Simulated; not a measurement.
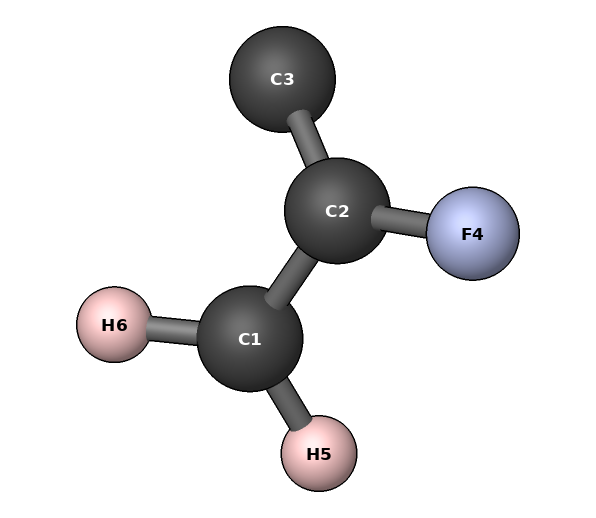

The questions are on Mulliken charges. The species is neutral and a spin doublet. The computed structure is the end point of a PBE-D4/def2-SVP optimisation. No frequency run is at hand to confirm it as a minimum. Method: UKS PBE-D4/def2-SVP.

Give the Mulliken charges atom by atom.

```csv
atom,value (e)
C1,−0.13
C2,0.24
C3,−0.21
F4,−0.12
H5,0.10
H6,0.13
```

Mulliken values depend strongly on the basis set and can even reverse the polarity of a bond.

Time and hardware: the run behind this (6 atoms in its input) took 80 s of wall time on 2 threads of Arm Neoverse V1. The host was shared with other jobs. The program was a development build.
